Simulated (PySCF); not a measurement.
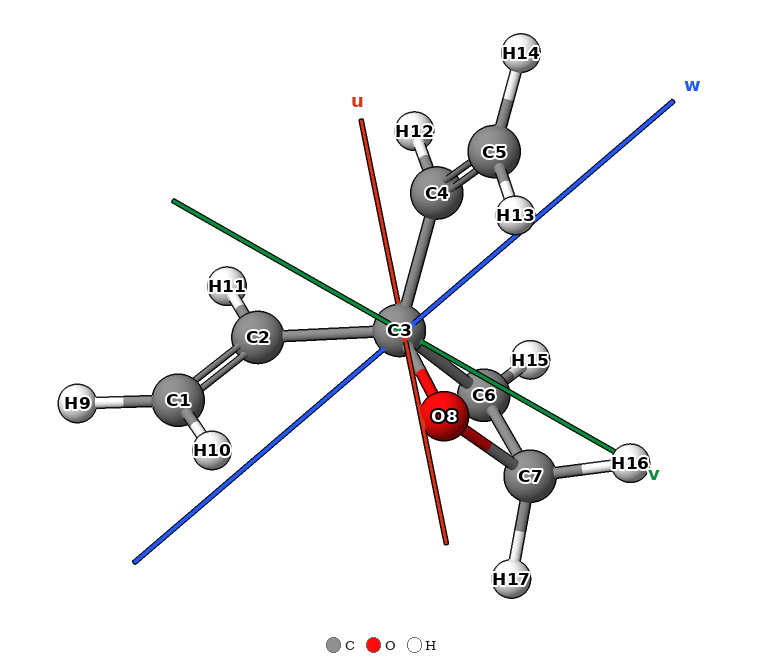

The lines u, v and w are the principal axes of the g tensor. The species is neutral and a spin doublet. Computed geometry: GFN2-xTB optimisation. No frequency run is at hand to confirm it as a minimum. Method: UKS B3LYP, pcH-1 on C H O, non-relativistic, mean-field spin-orbit, GIAO (PySCF 2.14.0).

**Along which axis does g lie farthest from the free-electron value?**

Along v (nearly parallel to the C7–O8 bond): the shift is 577 ppm.

Give the principal values and shifts.

```json
{"axis": "u", "g": "2.00271", "shift (ppm)": "390"}
{"axis": "v", "g": "2.00290", "shift (ppm)": "577"}
{"axis": "w", "g": "2.00211", "shift (ppm)": "−209"}
```

The PySCF run behind this (17 atoms in its input) took 72 s of wall time on one thread of Arm Neoverse V1, with a peak memory of 0.97 GiB. The host was shared with other jobs, which can slow a run.
